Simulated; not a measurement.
# How much does Nb in Ru(0001), 2x2 scatter?, part 2 of 3

Aim: the resistance that Nb in Ru(0001), 2x2 adds to the host.

unnamed code; plane-wave DFT, PBE, PAW files; ballistic transport by layer matching (Landauer), zero bias; PAW set soft_1 (the session's first sound run).

So far, resistivity per at.% scaled from this dense plane, with the factor 3/4 for isotropic scattering (µΩ cm): step 3 (resistance at ideal sites) 2.74.

## (4) Relaxing the neighbours

The neighbours of the defect are let go while the lead's layers stay on their sites, since a lead must repeat to 0.01 Å.

This step: plane-wave DFT, PBE, PAW files; relaxation with the lead's layers held; PAW set soft_1.

File input.yaml:

```yaml
crystal:
  lattice:
    - [5.4116, 0.0, 0.0]
    - [-2.7058, 4.6865830751, 0.0]
    - [0.0, 0.0, 34.2552]
  atoms:
    - { symbol: Ru, position: [0.1666666667, 0.3333333333, 0.03125] }
    - { symbol: Ru, position: [0.1666666667, 0.8333333333, 0.03125] }
    - { symbol: Ru, position: [0.6666666667, 0.3333333333, 0.03125] }
    - { symbol: Ru, position: [0.6666666667, 0.8333333333, 0.03125] }
    - { symbol: Ru, position: [0.3333333333, 0.1666666667, 0.09375] }
    - { symbol: Ru, position: [0.3333333333, 0.6666666667, 0.09375] }
    - { symbol: Ru, position: [0.8333333333, 0.1666666667, 0.09375] }
    - { symbol: Ru, position: [0.8333333333, 0.6666666667, 0.09375] }
    - { symbol: Ru, position: [0.1666666667, 0.3333333333, 0.15625] }
    - { symbol: Ru, position: [0.1666666667, 0.8333333333, 0.15625] }
    - { symbol: Ru, position: [0.6666666667, 0.3333333333, 0.15625] }
    - { symbol: Ru, position: [0.6666666667, 0.8333333333, 0.15625] }
    - { symbol: Ru, position: [0.3333333333, 0.1666666667, 0.21875] }
    - { symbol: Ru, position: [0.3333333333, 0.6666666667, 0.21875] }
    - { symbol: Ru, position: [0.8333333333, 0.1666666667, 0.21875] }
    - { symbol: Ru, position: [0.8333333333, 0.6666666667, 0.21875] }
    - { symbol: Ru, position: [0.1666666667, 0.3333333333, 0.28125] }
    - { symbol: Ru, position: [0.1666666667, 0.8333333333, 0.28125] }
    - { symbol: Ru, position: [0.6666666667, 0.3333333333, 0.28125] }
    - { symbol: Ru, position: [0.6666666667, 0.8333333333, 0.28125] }
    - { symbol: Ru, position: [0.3333333333, 0.1666666667, 0.34375] }
    - { symbol: Ru, position: [0.3333333333, 0.6666666667, 0.34375] }
    - { symbol: Ru, position: [0.8333333333, 0.1666666667, 0.34375] }
    - { symbol: Ru, position: [0.8333333333, 0.6666666667, 0.34375] }
    - { symbol: Ru, position: [0.1666666667, 0.3333333333, 0.40625] }
    - { symbol: Ru, position: [0.1666666667, 0.8333333333, 0.40625] }
    - { symbol: Ru, position: [0.6666666667, 0.3333333333, 0.40625] }
    - { symbol: Ru, position: [0.6666666667, 0.8333333333, 0.40625] }
    - { symbol: Ru, position: [0.3333333333, 0.1666666667, 0.46875] }
    - { symbol: Ru, position: [0.3333333333, 0.6666666667, 0.46875] }
    - { symbol: Ru, position: [0.8333333333, 0.1666666667, 0.46875] }
    - { symbol: Ru, position: [0.8333333333, 0.6666666667, 0.46875] }
    - { symbol: Nb, position: [0.1666666667, 0.3333333333, 0.53125] }
    - { symbol: Ru, position: [0.1666666667, 0.8333333333, 0.53125] }
    - { symbol: Ru, position: [0.6666666667, 0.3333333333, 0.53125] }
    - { symbol: Ru, position: [0.6666666667, 0.8333333333, 0.53125] }
    - { symbol: Ru, position: [0.3333333333, 0.1666666667, 0.59375] }
    - { symbol: Ru, position: [0.3333333333, 0.6666666667, 0.59375] }
    - { symbol: Ru, position: [0.8333333333, 0.1666666667, 0.59375] }
    - { symbol: Ru, position: [0.8333333333, 0.6666666667, 0.59375] }
    - { symbol: Ru, position: [0.1666666667, 0.3333333333, 0.65625] }
    - { symbol: Ru, position: [0.1666666667, 0.8333333333, 0.65625] }
    - { symbol: Ru, position: [0.6666666667, 0.3333333333, 0.65625] }
    - { symbol: Ru, position: [0.6666666667, 0.8333333333, 0.65625] }
    - { symbol: Ru, position: [0.3333333333, 0.1666666667, 0.71875] }
    - { symbol: Ru, position: [0.3333333333, 0.6666666667, 0.71875] }
    - { symbol: Ru, position: [0.8333333333, 0.1666666667, 0.71875] }
    - { symbol: Ru, position: [0.8333333333, 0.6666666667, 0.71875] }
    - { symbol: Ru, position: [0.1666666667, 0.3333333333, 0.78125] }
    - { symbol: Ru, position: [0.1666666667, 0.8333333333, 0.78125] }
    - { symbol: Ru, position: [0.6666666667, 0.3333333333, 0.78125] }
    - { symbol: Ru, position: [0.6666666667, 0.8333333333, 0.78125] }
    - { symbol: Ru, position: [0.3333333333, 0.1666666667, 0.84375] }
    - { symbol: Ru, position: [0.3333333333, 0.6666666667, 0.84375] }
    - { symbol: Ru, position: [0.8333333333, 0.1666666667, 0.84375] }
    - { symbol: Ru, position: [0.8333333333, 0.6666666667, 0.84375] }
    - { symbol: Ru, position: [0.1666666667, 0.3333333333, 0.90625] }
    - { symbol: Ru, position: [0.1666666667, 0.8333333333, 0.90625] }
    - { symbol: Ru, position: [0.6666666667, 0.3333333333, 0.90625] }
    - { symbol: Ru, position: [0.6666666667, 0.8333333333, 0.90625] }
    - { symbol: Ru, position: [0.3333333333, 0.1666666667, 0.96875] }
    - { symbol: Ru, position: [0.3333333333, 0.6666666667, 0.96875] }
    - { symbol: Ru, position: [0.8333333333, 0.1666666667, 0.96875] }
    - { symbol: Ru, position: [0.8333333333, 0.6666666667, 0.96875] }
kpoints:
  mp_grid: { grid: [5, 5, 1] }
hamiltonian:
  xc: pbe
  pseudopotentials: { kind: paw, paw: { folder: soft_1 } }
scf:
  occupations: { method: fermi_dirac, width: 0.1 }
relax:
  f_tol: 0.03
  max_steps: 40
  constraints:
    - { sites: [0, 1, 2, 3, 4, 5, 6, 7, 8, 9, 10, 11, 12, 13, 14, 15, 16, 17, 18, 19, 44, 45, 46, 47, 48, 49, 50, 51, 52, 53, 54, 55, 56, 57, 58, 59, 60, 61, 62, 63] }
```

The run is started by

```sh
$ dft run input.yaml --threads 4 --pin off --max-ram 15360MiB --backend cpu --events-out ev --progress --plain --runs-dir out
```

Numbers of over 12 decimals in the logs are rounded to 6 here.

Log:

```text
Warning: crystal.symmetry: narrowed to the stabiliser of the relax constraints — unitary ops 12 → 6; lowered at sites 20, 21, 22, 23, 44, 45, 46, 47 (the operations that carried what is held of a site onto what its image site leaves free; the constrained walk keeps no symmetry that its constraints do not admit)
[...]
Crystal: 64 atoms, lattice volume = 868.777 Å³
Basis set: ecut = 420 eV, 16909 PW (Γ), exchange–correlation on 80×80×480 points (8 copies of the dense FFT grid, shifted against one another)
Bands: 613, of which v1, the nominal top of the filled ones, is band 511 counted from 1 (510 counted from 0)
Symmetry: 6 space group operations
k-points: 5 of 25 (time reversal used)
[...]
SCF iter   1: F=—  HF=-374959.055037 eV  |F-HF|=—  |Δ(HF+E_count)|=         —  Δρ=1.31e-1  dr2=3.59e2  ethr=3.10e-3  ⟨swp⟩=5.0  Hψ=9986  notcnv=0
[...]
SCF iter   8: F=-374913.370859 eV  HF=-374913.370865 eV  |F-HF|=6.39e-6  |Δ(HF+E_count)|=   1.01e-6  Δρ=9.51e-6  dr2=6.79e-6  ethr=2.20e-9  ⟨swp⟩=2.0  Hψ=8624  notcnv=0
SCF 1 converged in 8 iterations: F = -374913.370859 eV  dr2 = 6.79e-6
[...]
relax step   1: F+E_penalty+E_count = -374913.37085856 eV  Δ(F+E_penalty+E_count) = +0.000e0 eV  max|allowed force component| = 5.986e-1 eV/Å  Δτ_max = 0.0000 Å  (8 SCF iters, dr2 threshold 2.25e-5 eV, accepted)
[...]
iter 1 solved again at ethr=3.24e-4 eV; its pass at ethr=3.10e-3 eV (dr2=3.31e0 eV) is discarded
[...]
SCF iter   6: F=-374913.469416 eV  HF=-374913.469417 eV  |F-HF|=1.64e-6  |Δ(HF+E_count)|=   4.94e-6  Δρ=1.02e-5  dr2=2.11e-6  ethr=2.19e-9  ⟨swp⟩=2.2  Hψ=8332  notcnv=0
SCF 2 converged in 6 iterations: F = -374913.469416 eV  dr2 = 2.11e-6
[...]
relax step   2: F+E_penalty+E_count = -374913.46941568 eV  Δ(F+E_penalty+E_count) = -9.856e-2 eV  max|allowed force component| = 1.947e-1 eV/Å  Δτ_max = 0.0843 Å  (6 SCF iters, dr2 threshold 2.24e-5 eV, accepted)
SCF iter   1: F=—  HF=-374913.507485 eV  |F-HF|=—  |Δ(HF+E_count)|=         —  Δρ=2.32e-3  dr2=4.06e-1  ethr=3.88e-4  ⟨swp⟩=5.0  Hψ=6936  notcnv=0  defer=11
[...]
SCF iter   7: F=-374913.499129 eV  HF=-374913.499130 eV  |F-HF|=8.74e-7  |Δ(HF+E_count)|=   5.41e-9  Δρ=1.82e-6  dr2=8.84e-7  ethr=2.32e-10  ⟨swp⟩=3.0  Hψ=6735  notcnv=0
SCF 3 converged in 7 iterations: F = -374913.499129 eV  dr2 = 8.84e-7
relax step   3: F+E_penalty+E_count = -374913.49912881 eV  Δ(F+E_penalty+E_count) = -2.971e-2 eV  max|allowed force component| = 4.540e-2 eV/Å  Δτ_max = 0.0283 Å  (7 SCF iters, dr2 threshold 2.37e-6 eV, accepted)
SCF iter   1: F=—  HF=-374913.497976 eV  |F-HF|=—  |Δ(HF+E_count)|=         —  Δρ=1.70e-4  dr2=1.15e-3  ethr=2.76e-6  ⟨swp⟩=4.0  Hψ=6182  notcnv=0  defer=20
[...]
SCF iter   6: F=-374913.499651 eV  HF=-374913.499651 eV  |F-HF|=2.21e-9  |Δ(HF+E_count)|=   2.44e-9  Δρ=2.94e-7  dr2=2.62e-9  ethr=9.79e-12  ⟨swp⟩=3.0  Hψ=6843  notcnv=0
SCF 4 converged in 6 iterations: F = -374913.499651 eV  dr2 = 2.62e-9
[...]
relax step   4: F+E_penalty+E_count = -374913.49965124 eV  Δ(F+E_penalty+E_count) = -5.224e-4 eV  max|allowed force component| = 1.441e-2 eV/Å  Δτ_max = 0.0030 Å  (6 SCF iters, accepted)
SCF converged after 6 iterations
Free energy (F): -374913.499651 eV
[...]
Internal energy: -374911.515377 eV  (E = F + TS)
E sigma→0 (E₀):  -374912.507514 eV
Entropy (-TS):   -1.984274 eV (-31.004 meV/atom)
Fermi energy:    23.380866 eV
[...]
--- Forces (eV/Å), atoms counted from 1 ---
  atom   1  Ru     0.00000000     0.00000000     0.00224047
  atom   2  Ru    -0.00027548    -0.00015905     0.00124856
  atom   3  Ru     0.00000000     0.00031809     0.00124856
  atom   4  Ru     0.00027548    -0.00015905     0.00124856
  atom   5  Ru    -0.00299146     0.00172712     0.00336642
  atom   6  Ru     0.00000000    -0.00345424     0.00336642
  atom   7  Ru     0.00299146     0.00172712     0.00336642
  atom   8  Ru     0.00000000    -0.00000000     0.01581664
  atom   9  Ru     0.00000000     0.00000000     0.02266609
  atom  10  Ru    -0.00511586    -0.00295364    -0.01515294
  atom  11  Ru     0.00000000     0.00590729    -0.01515294
  atom  12  Ru     0.00511586    -0.00295364    -0.01515294
  atom  13  Ru    -0.00210860     0.00121740    -0.04510607
  atom  14  Ru    -0.00000000    -0.00243480    -0.04510607
  atom  15  Ru     0.00210860     0.00121740    -0.04510607
  atom  16  Ru     0.00000000    -0.00000000    -0.00072371
  atom  17  Ru     0.00000000     0.00000000    -0.02536467
  atom  18  Ru    -0.01754808    -0.01013139    -0.16004680
  atom  19  Ru    -0.00000000     0.02026278    -0.16004680
  atom  20  Ru     0.01754808    -0.01013139    -0.16004680
  atom  21  Ru    -0.00073529     0.00042452    -0.00521397
  atom  22  Ru     0.00000000    -0.00084904    -0.00521397
  atom  23  Ru     0.00073529     0.00042452    -0.00521397
  atom  24  Ru    -0.00000000    -0.00000000     0.00022909
  atom  25  Ru     0.00000000     0.00000000     0.00884733
  atom  26  Ru    -0.01159544    -0.00669463     0.00102141
  atom  27  Ru     0.00000000     0.01338926     0.00102141
  atom  28  Ru     0.01159544    -0.00669463     0.00102141
  atom  29  Ru     0.00341192    -0.00196988    -0.00289690
  atom  30  Ru     0.00000000     0.00393975    -0.00289690
  atom  31  Ru    -0.00341192    -0.00196988    -0.00289690
  atom  32  Ru     0.00000000    -0.00000000     0.00177161
  atom  33  Nb     0.00000000    -0.00000000     0.00087794
  atom  34  Ru    -0.00221603    -0.00127943     0.00012984
  atom  35  Ru     0.00000000     0.00255885     0.00012984
  atom  36  Ru     0.00221603    -0.00127943     0.00012984
  atom  37  Ru     0.00417974    -0.00241317     0.00159924
  atom  38  Ru    -0.00000000     0.00482634     0.00159924
  atom  39  Ru    -0.00417974    -0.00241317     0.00159924
  atom  40  Ru    -0.00000000    -0.00000000    -0.00128822
[...]
atom  53  Ru    -0.00096664     0.00055809     0.02095417
  atom  54  Ru    -0.00000000    -0.00111618     0.02095417
  atom  55  Ru     0.00096664     0.00055809     0.02095417
  atom  56  Ru     0.00000000    -0.00000000    -0.01879205
  atom  57  Ru    -0.00000000     0.00000000    -0.02559459
  atom  58  Ru    -0.00530881    -0.00306504     0.00826311
  atom  59  Ru     0.00000000     0.00613009     0.00826311
  atom  60  Ru     0.00530881    -0.00306504     0.00826311
  atom  61  Ru    -0.00274591     0.00158535    -0.00296894
  atom  62  Ru     0.00000000    -0.00317070    -0.00296894
  atom  63  Ru     0.00274591     0.00158535    -0.00296894
  atom  64  Ru     0.00000000    -0.00000000    -0.01256432
  max |Σ_I F_I| component: 3.12e-6 eV/Å
--- Relaxed structure (4 steps of the walk, 4 accepted, 0 SCFs on fresh bases) ---
  F+E_penalty+E_count = -374913.49965124 eV   max|allowed force component| = 1.441e-2 eV/Å
  atoms:
    - { symbol: Ru, position: [0.166667, 0.333333, 0.03125] }
    - { symbol: Ru, position: [0.166667, 0.833333, 0.03125] }
    - { symbol: Ru, position: [0.666667, 0.333333, 0.03125] }
    - { symbol: Ru, position: [0.666667, 0.833333, 0.03125] }
    - { symbol: Ru, position: [0.333333, 0.166667, 0.093750] }
    - { symbol: Ru, position: [0.333333, 0.666667, 0.093750] }
    - { symbol: Ru, position: [0.833333, 0.166667, 0.093750] }
    - { symbol: Ru, position: [0.833333, 0.666667, 0.093750] }
    - { symbol: Ru, position: [0.166667, 0.333333, 0.15625] }
    - { symbol: Ru, position: [0.166667, 0.833333, 0.15625] }
    - { symbol: Ru, position: [0.666667, 0.333333, 0.15625] }
    - { symbol: Ru, position: [0.666667, 0.833333, 0.15625] }
    - { symbol: Ru, position: [0.333333, 0.166667, 0.218750] }
    - { symbol: Ru, position: [0.333333, 0.666667, 0.218750] }
    - { symbol: Ru, position: [0.833333, 0.166667, 0.218750] }
    - { symbol: Ru, position: [0.833333, 0.666667, 0.218750] }
    - { symbol: Ru, position: [0.166667, 0.333333, 0.28125] }
    - { symbol: Ru, position: [0.166667, 0.833333, 0.28125] }
    - { symbol: Ru, position: [0.666667, 0.333333, 0.28125] }
    - { symbol: Ru, position: [0.666667, 0.833333, 0.28125] }
    - { symbol: Ru, position: [0.333022, 0.166978, 0.343273] }
    - { symbol: Ru, position: [0.333022, 0.666043, 0.343273] }
    - { symbol: Ru, position: [0.833957, 0.166978, 0.343273] }
    - { symbol: Ru, position: [0.833333, 0.666667, 0.343402] }
    - { symbol: Ru, position: [0.166667, 0.333333, 0.406014] }
    - { symbol: Ru, position: [0.164049, 0.832025, 0.405174] }
    - { symbol: Ru, position: [0.667975, 0.335951, 0.405174] }
    - { symbol: Ru, position: [0.667975, 0.832025, 0.405174] }
    - { symbol: Ru, position: [0.335149, 0.164851, 0.467179] }
    - { symbol: Ru, position: [0.335149, 0.670298, 0.467179] }
    - { symbol: Ru, position: [0.829702, 0.164851, 0.467179] }
    - { symbol: Ru, position: [0.833333, 0.666667, 0.468684] }
    - { symbol: Nb, position: [0.166667, 0.333333, 0.531062] }
    - { symbol: Ru, position: [0.164529, 0.832265, 0.531062] }
    - { symbol: Ru, position: [0.667735, 0.335471, 0.531062] }
    - { symbol: Ru, position: [0.667735, 0.832265, 0.531062] }
    - { symbol: Ru, position: [0.335146, 0.164854, 0.594964] }
    - { symbol: Ru, position: [0.335146, 0.670292, 0.594964] }
    - { symbol: Ru, position: [0.829708, 0.164854, 0.594964] }
    - { symbol: Ru, position: [0.833333, 0.666667, 0.593460] }
    - { symbol: Ru, position: [0.166667, 0.333333, 0.656162] }
[...]
- { symbol: Ru, position: [0.333333, 0.166667, 0.84375] }
    - { symbol: Ru, position: [0.333333, 0.666667, 0.84375] }
    - { symbol: Ru, position: [0.833333, 0.166667, 0.84375] }
    - { symbol: Ru, position: [0.833333, 0.666667, 0.84375] }
    - { symbol: Ru, position: [0.166667, 0.333333, 0.906250] }
    - { symbol: Ru, position: [0.166667, 0.833333, 0.906250] }
    - { symbol: Ru, position: [0.666667, 0.333333, 0.906250] }
    - { symbol: Ru, position: [0.666667, 0.833333, 0.906250] }
    - { symbol: Ru, position: [0.333333, 0.166667, 0.96875] }
    - { symbol: Ru, position: [0.333333, 0.666667, 0.96875] }
    - { symbol: Ru, position: [0.833333, 0.166667, 0.96875] }
    - { symbol: Ru, position: [0.833333, 0.666667, 0.96875] }
```

Run time: 3.9 min. Hardware: 4 threads of Intel Xeon Platinum 8488C (Sapphire Rapids), shared host; peak memory 8.5 GiB; 15 min of CPU time.

Step by step:

| step | energy less that of the first step (eV) | largest force component (eV/Å) |
| --- | --- | --- |
| 1 | 0.0000 | 0.5986 |
| 2 | -0.0986 | 0.1947 |
| 3 | -0.1283 | 0.0454 |
| 4 | -0.1288 | 0.0144 |

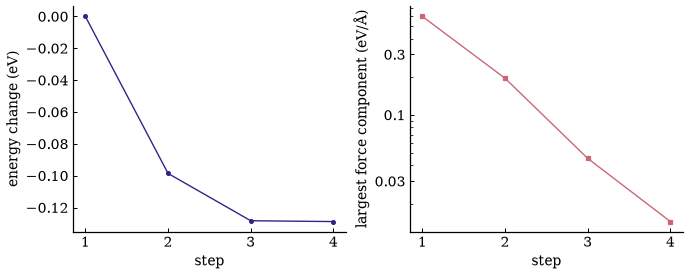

Energy and largest force along the relaxation.

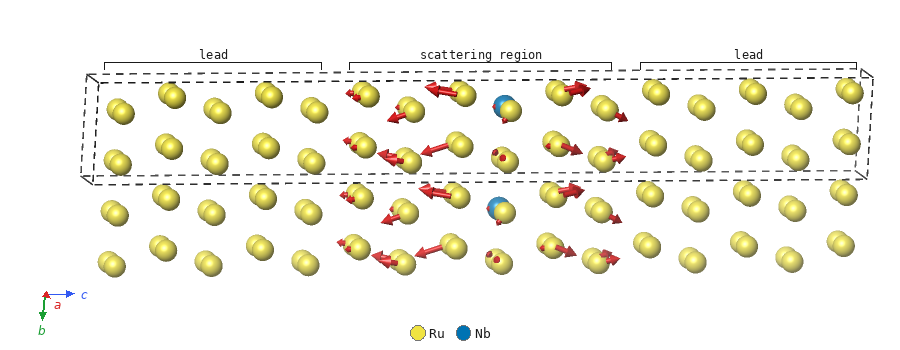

Displacements in the relaxation, exaggerated; the longest in the cell stands for 0.06 Å. 1×2×1 cells are drawn.

The atoms that moved most (Å):

| atom | dx | dy | dz | length |
| --- | --- | --- | --- | --- |
| Ru29 | 0.015 | -0.009 | -0.054 | 0.056 |
| Ru30 | 0.000 | 0.017 | -0.054 | 0.056 |
| Ru31 | -0.015 | -0.009 | -0.054 | 0.056 |
| Ru38 | 0.000 | 0.017 | 0.042 | 0.045 |
| Ru37 | 0.015 | -0.008 | 0.042 | 0.045 |
| Ru39 | -0.015 | -0.008 | 0.042 | 0.045 |
| Ru27 | 0.000 | 0.012 | -0.037 | 0.039 |
| Ru26 | -0.011 | -0.006 | -0.037 | 0.039 |

This step gave:

```yaml
free_energy: -374913.4997 eV
energy_at_zero_smearing: -374912.5075 eV
```

The largest force component on a free atom ends at 0.014 eV/Å, under the tolerance of 0.03, after 4 steps.

[end of part 2 of 3]

[Logs are printed without paths, hosts, clocks, repeated set-up lines and the standing remarks that a program may print on its own settings, such as how far it seeks lower states.]

[Hosts, paths, dates, database ids (printed as entryN), source tags and the programs' standing remarks are cut or masked in the printed files.]
